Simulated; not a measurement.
**Run report: AlPH5OF, geometry relaxation (part 2 of 2)**

AlPH5OF; RKS BHLYP-D4/6-31G*. The input holds or restrains some coordinates. It belongs to a series of runs on one base structure; here: pulled along the bonds that form and break, towards end B.

Geometry of the input (Å):
```
Al 0.0000  0.0000  0.0000
O  0.0000  0.0000  2.1300
H  -0.9095  -0.2814  2.4671
H  1.3510  0.0000  -0.7800
F  -1.4635  0.0000  -0.8450
P  0.1156  2.4456  0.8135
H  0.6761  2.4854  2.1176
H  0.9270  3.2022  -0.0729
H  0.0596  1.2596  1.9613
```

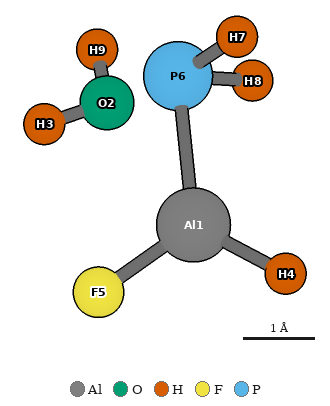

**Figure 1.** The geometry at step 11 of the log (ball-and-stick view, seen at a tilt; atoms are numbered from 1 in the order of the input).

Trajectory as extended XYZ (Å, eV, eV/Å), 21 frames, from step=1 to step=21:
```
9
Properties=species:S:1:pos:R:3:forces:R:3 step=1 energy=-20727.34352
Al    0.0000    0.0000    0.0000   -0.3973   2.8576   0.9368
O     0.0000    0.0000    2.1300   -2.1714   1.1504  -1.3078
H    -0.9095   -0.2814    2.4671    1.8632   0.7960  -0.4330
H     1.3510    0.0000   -0.7800    0.0263  -1.0187   0.0308
F    -1.4635    0.0000   -0.8450    1.0458  -0.7225   1.0494
P     0.1156    2.4456    0.8135   -1.9272   1.5841  -1.8325
H     0.6761    2.4854    2.1176    0.7096   0.5551  -0.1022
H     0.9270    3.2022   -0.0729    0.5999  -0.5096   0.8454
H     0.0596    1.2596    1.9613    0.2512  -4.6923   0.8131
9
Properties=species:S:1:pos:R:3:forces:R:3 step=2 energy=-20728.27448
Al    0.0106    0.0943   -0.1019   -0.3379   3.0156   1.2091
O    -0.0012    0.0096    2.2612   -0.5590   2.2908  -2.1599
H    -0.9116   -0.2793    2.4718    0.6391   0.7521   0.1631
H     1.3577   -0.0089   -0.7863    0.6244  -1.1683  -0.3806
F    -1.4708   -0.0069   -0.8474    0.4871  -0.7377   0.5897
P     0.0991    2.4954    0.7013   -2.0582  -0.5317   1.1155
H     0.6725    2.4902    2.0927    0.0725   0.3173  -1.6322
H     0.9441    3.2089   -0.0792    1.4664   0.4182  -0.2403
H     0.0558    1.1081    2.0793   -0.3345  -4.3563   1.3355
9
Properties=species:S:1:pos:R:3:forces:R:3 step=3 energy=-20728.79437
Al    0.0169    0.2103   -0.2142   -0.0644   2.6326   1.2496
O     0.0020    0.0143    2.3810   -0.1430  -0.6933  -1.4380
H    -0.9140   -0.2709    2.4788    0.1340   0.5210   0.3119
H     1.3710   -0.0256   -0.7954    0.9337  -1.2303  -0.5923
F    -1.4759   -0.0177   -0.8473   -0.0574  -0.7079   0.1932
P     0.0736    2.5207    0.6021   -2.0558  -0.9985   2.8455
H     0.6679    2.4915    2.0595   -0.3786   0.2314  -2.4783
H     0.9671    3.2193   -0.0890    1.9302   0.7681  -0.7893
H     0.0477    0.9696    2.2159   -0.2988  -0.5231   0.6977
9
Properties=species:S:1:pos:R:3:forces:R:3 step=4 energy=-20729.26375
Al    0.0242    0.3734   -0.3199    0.1284   1.1158   0.6746
O    -0.0014   -0.0476    2.4950    0.0571  -0.9755  -1.0094
H    -0.9292   -0.2779    2.4955   -0.2260   0.1217   0.2987
H     1.3968   -0.0664   -0.8134    0.3766  -0.8761  -0.3851
F    -1.4789   -0.0412   -0.8416    0.2015  -0.4037   0.1720
P     0.0239    2.5576    0.5394   -1.1048   0.0897   2.7554
H     0.6520    2.4972    1.9763   -0.6159   0.0825  -2.4035
H     1.0132    3.2272   -0.1027    1.2405   0.2837  -0.4764
H     0.0558    0.8891    2.3630   -0.0575   0.5620   0.3737
9
Properties=species:S:1:pos:R:3:forces:R:3 step=5 energy=-20729.78377
Al    0.0611    0.5488   -0.3949   -0.2287  -0.6367   0.4959
O    -0.0147   -0.1271    2.4914   -0.0433   1.4295  -0.8114
H    -0.9623   -0.2819    2.5430    0.0909   0.0144   0.1329
H     1.4066   -0.1380   -0.8313   -0.1758  -0.1008  -0.1383
F    -1.4340   -0.0683   -0.7909    0.6455   0.0951   0.1167
P    -0.0675    2.6488    0.5574    0.1171   0.7624   0.9628
H     0.6283    2.4958    1.8463   -0.3973  -0.0403  -1.1071
H     1.0580    3.1768   -0.0962    0.1467   0.0395  -0.0369
H     0.0809    0.8565    2.4669   -0.1551  -1.5631   0.3855
9
Properties=species:S:1:pos:R:3:forces:R:3 step=6 energy=-20729.88569
Al    0.1061    0.5904   -0.4065    0.1463  -0.5564   0.4944
O    -0.0626   -0.1208    2.4536   -1.2028   1.0750  -0.1892
H    -0.9890   -0.3055    2.7347    1.2180   0.1456  -0.4076
H     1.3976   -0.1244   -0.9379    0.0190   0.0180  -0.0265
F    -1.3444   -0.0803   -0.7700   -0.2009  -0.1585  -0.1033
P    -0.0724    2.6709    0.5661    0.0958   0.6893   0.2190
H     0.6640    2.4184    1.7611   -0.0543  -0.0052  -0.2638
H     1.0588    3.2033   -0.0863    0.0099   0.0814  -0.0374
H    -0.0019    0.8593    2.4768   -0.0310  -1.2891   0.3143
9
Properties=species:S:1:pos:R:3:forces:R:3 step=7 energy=-20729.88001
Al    0.1026    0.5778   -0.4086    0.0430  -0.4968   0.3700
O    -0.0392   -0.0501    2.4757   -1.4413   1.4516  -0.1084
H    -0.9377   -0.3903    2.7003    1.2252   0.4253  -0.2906
H     1.3901   -0.1254   -0.9696   -0.0061  -0.0168   0.0183
F    -1.3552   -0.0742   -0.8089   -0.0021  -0.1024   0.0174
P    -0.0572    2.6531    0.5741    0.1459   0.7263   0.1482
H     0.7094    2.3757    1.7385   -0.0100  -0.0082  -0.2034
H     1.0614    3.2046   -0.0908   -0.0747   0.0526  -0.0379
H    -0.1179    0.9404    2.5809    0.1202  -2.0316   0.0864
9
Properties=species:S:1:pos:R:3:forces:R:3 step=8 energy=-20729.91967
Al    0.1137    0.6009   -0.4141   -0.1489  -0.6588   0.4829
O    -0.0542   -0.0349    2.4705   -1.1040   1.0362  -0.2923
H    -0.9067   -0.4615    2.6839    0.7951   0.3460  -0.2127
H     1.3907   -0.1208   -0.9708   -0.0038  -0.0040  -0.0535
F    -1.3582   -0.0945   -0.7008    0.1773   0.0044  -0.0226
P    -0.0280    2.6739    0.5717    0.1862   0.7216   0.2019
H     0.7636    2.3843    1.7203   -0.0730  -0.0426  -0.2524
H     1.0757    3.2322   -0.1084   -0.0550   0.0719  -0.0586
H    -0.2403    0.9317    2.5393    0.2262  -1.4747   0.2075
9
Properties=species:S:1:pos:R:3:forces:R:3 step=9 energy=-20729.98002
Al    0.1388    0.6025   -0.3846   -0.1556  -0.6384   0.2811
O    -0.1175   -0.0411    2.4937   -0.4034   0.9541  -0.4675
H    -0.9584   -0.4765    2.6759    0.2455   0.1154  -0.0838
H     1.4070   -0.1040   -0.9834    0.0192   0.0019   0.0141
F    -1.3196   -0.1132   -0.6884    0.1324   0.0253   0.0123
P     0.0002    2.6601    0.6288    0.2816   0.6631   0.1460
H     0.9456    2.3489    1.6471   -0.0591   0.0123  -0.2082
H     0.9661    3.3195   -0.1767   -0.1722  -0.0685   0.0878
H    -0.3059    0.9151    2.5791    0.1117  -1.0653   0.2183
9
Properties=species:S:1:pos:R:3:forces:R:3 step=10 energy=-20730.00816
Al    0.1451    0.5954   -0.3958   -0.1103  -0.5635   0.3057
O    -0.1344   -0.0086    2.4890   -0.2596   0.8633  -0.3858
H    -0.9658   -0.4583    2.6599    0.0813  -0.0096  -0.0441
H     1.4182   -0.1089   -0.9863    0.0292  -0.0038   0.0163
F    -1.3053   -0.1193   -0.7268    0.0656   0.0001   0.0010
P     0.0089    2.6263    0.6672    0.1927   0.6106   0.1362
H     1.0237    2.3099    1.6084   -0.0191   0.0024  -0.1515
H     0.8949    3.3414   -0.1740   -0.1135  -0.0113   0.0349
H    -0.3290    0.9335    2.6500    0.1337  -0.8881   0.0872
9
Properties=species:S:1:pos:R:3:forces:R:3 step=11 energy=-20730.02714
Al    0.1602    0.5957   -0.3941   -0.0986  -0.5141   0.2990
O    -0.1821   -0.0002    2.4890   -0.2106   1.2018  -0.1626
H    -1.0153   -0.4501    2.6412    0.0109  -0.0415  -0.0496
H     1.4405   -0.1077   -0.9719    0.0332   0.0103   0.0271
F    -1.2762   -0.1323   -0.7475   -0.0032   0.0048  -0.0176
P     0.0367    2.5955    0.7286    0.5313   0.5963   0.0822
H     1.1913    2.2712    1.5122   -0.2500   0.1182  -0.2619
H     0.7660    3.4036   -0.1959   -0.2133  -0.1844   0.2313
H    -0.3649    0.9358    2.7300    0.2004  -1.1915  -0.1479
9
Properties=species:S:1:pos:R:3:forces:R:3 step=12 energy=-20730.05721
Al    0.1660    0.5820   -0.3659   -0.0141  -0.4749   0.2764
O    -0.2126   -0.0256    2.5095   -0.1423   1.0269  -0.2535
H    -1.0571   -0.4734    2.5924    0.0149   0.0164  -0.0196
H     1.4522   -0.1278   -0.9210    0.0104  -0.0368   0.0156
F    -1.2789   -0.1148   -0.7458    0.0006   0.0169  -0.0023
P     0.0895    2.5743    0.7711    0.2719   0.6332   0.1475
H     1.3393    2.3522    1.4055   -0.1117  -0.0671  -0.0346
H     0.6603    3.4360   -0.1960   -0.1721  -0.0599  -0.0110
H    -0.4024    0.9085    2.7420    0.1423  -1.0548  -0.1185
9
Properties=species:S:1:pos:R:3:forces:R:3 step=13 energy=-20730.08739
Al    0.1941    0.5812   -0.3322   -0.1755  -0.4178   0.3162
O    -0.2370   -0.0636    2.5257   -0.1432   0.9576  -0.2903
H    -1.0835   -0.5122    2.5794    0.0163   0.0097  -0.0076
H     1.4752   -0.1893   -0.8171   -0.0403  -0.0441   0.0074
F    -1.2828   -0.0054   -0.7820    0.1169  -0.0206  -0.0155
P     0.1513    2.5658    0.8230    0.1934   0.4727   0.1009
H     1.4825    2.4152    1.2818   -0.0505   0.0299  -0.0323
H     0.4953    3.4480   -0.2254   -0.0657  -0.0098   0.0272
H    -0.4389    0.8716    2.7385    0.1486  -0.9776  -0.1061
9
Properties=species:S:1:pos:R:3:forces:R:3 step=14 energy=-20730.09834
Al    0.2102    0.5818   -0.3057   -0.2083  -0.5720   0.2487
O    -0.2693   -0.1145    2.5344   -0.1383   0.9934  -0.3419
H    -1.1293   -0.5377    2.5785    0.0235  -0.0095  -0.0041
H     1.4760   -0.2523   -0.7318   -0.0773   0.0013   0.0080
F    -1.2737    0.0473   -0.8108    0.2296   0.0763   0.0492
P     0.2209    2.5601    0.8598    0.4677   0.7776  -0.1357
H     1.6148    2.5102    1.1737   -0.3716   0.0333  -0.1436
H     0.3576    3.4860   -0.2266   -0.0651  -0.3381   0.3872
H    -0.4510    0.8306    2.7201    0.1398  -0.9623  -0.0676
9
Properties=species:S:1:pos:R:3:forces:R:3 step=15 energy=-20730.10484
Al    0.2461    0.5784   -0.2632   -0.4154  -0.4913   0.0710
O    -0.2977   -0.1364    2.5599   -0.1278   0.9961  -0.3905
H    -1.1624   -0.5503    2.5903    0.0108  -0.0250   0.0134
H     1.4865   -0.2831   -0.7039   -0.0336   0.0026   0.0768
F    -1.2371    0.1284   -0.8528    0.2537   0.0156   0.1184
P     0.2612    2.5554    0.9028    0.6371   0.6562  -0.1889
H     1.6882    2.5403    1.0369   -0.4524   0.1107  -0.0015
H     0.2452    3.4647   -0.2027   -0.0235  -0.3060   0.3459
H    -0.4737    0.8139    2.7243    0.1511  -0.9589  -0.0444
9
Properties=species:S:1:pos:R:3:forces:R:3 step=16 energy=-20730.09940
Al    0.2814    0.5982   -0.2734   -0.5482  -0.8190   0.2691
O    -0.3644   -0.2033    2.5061   -0.3794   1.1922  -0.1529
H    -1.2657   -0.5340    2.6299    0.4547   0.1455  -0.1341
H     1.4970   -0.3068   -0.6895    0.0092   0.0565  -0.0089
F    -1.2266    0.1115   -0.7733    0.3607   0.1851   0.0307
P     0.3314    2.5570    0.9212    0.6392   0.7504  -0.2261
H     1.7625    2.6722    0.9700   -0.5481  -0.0355  -0.0285
H     0.1707    3.4513   -0.1812   -0.0076  -0.2108   0.3385
H    -0.4301    0.7653    2.6818    0.0195  -1.2644  -0.0877
9
Properties=species:S:1:pos:R:3:forces:R:3 step=17 energy=-20730.10396
Al    0.2733    0.5479   -0.2615   -0.5078  -0.5387   0.0209
O    -0.3291   -0.1613    2.5526   -0.9910   0.8348  -0.2941
H    -1.2468   -0.5026    2.5321    0.9465   0.3650   0.0705
H     1.4872   -0.3524   -0.6873   -0.0185  -0.0353   0.0527
F    -1.2259    0.1503   -0.8737    0.4928   0.1258   0.2613
P     0.3504    2.5071    0.9311    0.2726   0.7144   0.0057
H     1.7571    2.7025    0.9546   -0.2315  -0.1206  -0.0274
H     0.1149    3.4226   -0.1238   -0.0396  -0.1046   0.1244
H    -0.4248    0.7973    2.7675    0.0765  -1.2408  -0.2140
9
Properties=species:S:1:pos:R:3:forces:R:3 step=18 energy=-20730.12914
Al    0.3355    0.5632   -0.2179    0.0296  -0.4282   0.4281
O    -0.3926   -0.2272    2.5431    0.2917   1.2760  -0.3687
H    -1.3085   -0.4899    2.4961   -0.2639  -0.1230   0.0053
H     1.5128   -0.3998   -0.6213   -0.0627   0.0291   0.0103
F    -1.1835    0.2729   -0.7662   -0.2214  -0.1733  -0.1567
P     0.4334    2.5226    0.9658    0.2793   0.5231  -0.0677
H     1.8162    2.7730    0.7801   -0.1964   0.0663   0.0169
H    -0.0333    3.3528   -0.0851    0.1060  -0.0532   0.1708
H    -0.4238    0.7439    2.6969    0.0377  -1.1168  -0.0383
9
Properties=species:S:1:pos:R:3:forces:R:3 step=19 energy=-20730.15411
Al    0.3499    0.5510   -0.2420   -0.3566  -0.4034   0.2948
O    -0.4260   -0.2363    2.5051   -0.0338   0.9982  -0.3151
H    -1.3594   -0.4493    2.5867    0.1210  -0.0332  -0.0188
H     1.4808   -0.4821   -0.5298    0.1538  -0.0648  -0.0255
F    -1.1191    0.2886   -0.9489    0.0548   0.0245   0.0596
P     0.5158    2.4906    0.9849    0.1025   0.4188   0.0609
H     1.8278    2.8774    0.6432   -0.0339  -0.0289   0.0078
H    -0.1408    3.3513    0.0835    0.0034   0.0072   0.0103
H    -0.3727    0.7203    2.7088   -0.0111  -0.9184  -0.0739
9
Properties=species:S:1:pos:R:3:forces:R:3 step=20 energy=-20730.15351
Al    0.3493    0.5507   -0.2405   -0.1962  -0.5081   0.2733
O    -0.4506   -0.2289    2.5029    0.3948   0.8262  -0.3909
H    -1.3797   -0.4495    2.5795   -0.0063   0.1733   0.0439
H     1.5098   -0.4585   -0.5544    0.0175   0.0227   0.0090
F    -1.1259    0.2663   -0.9194    0.0015   0.0047   0.0160
P     0.5187    2.4879    0.9814    0.0772   0.4250   0.1311
H     1.8305    2.8641    0.6366    0.0058   0.0019  -0.0115
H    -0.1391    3.3568    0.0899    0.0039   0.0071  -0.0042
H    -0.3567    0.7225    2.7157   -0.2983  -0.9528  -0.0667
9
Properties=species:S:1:pos:R:3:forces:R:3 step=21 energy=-20730.15467
Al    0.3442    0.5494   -0.2418   -0.1410  -0.5076   0.2796
O    -0.4560   -0.2388    2.4990    0.2210   1.0278  -0.3076
H    -1.3931   -0.4226    2.5788   -0.0119  -0.0137  -0.0096
H     1.5325   -0.4231   -0.5636   -0.0029  -0.0171  -0.0110
F    -1.1342    0.2397   -0.8994   -0.0109   0.0014  -0.0007
P     0.5252    2.4796    0.9832    0.0665   0.4975   0.1317
H     1.8334    2.8552    0.6230    0.0110  -0.0217   0.0016
H    -0.1332    3.3582    0.1015   -0.0211   0.0010   0.0038
H    -0.3625    0.7139    2.7109   -0.1106  -0.9677  -0.0878
```

Results in brief:

- outcome: converged under the restraints of the input
- total energy: −20730.1549 eV
- mean-field energy: −20729.9477 eV
- largest force (length of the vector) at the end, held atoms and coordinates included: 1.095 eV/Å
- hardware: 1 thread of Arm Neoverse V2, 24 GiB of memory available, shared host
- wall time: 70 s
- peak memory: 0.15 GiB
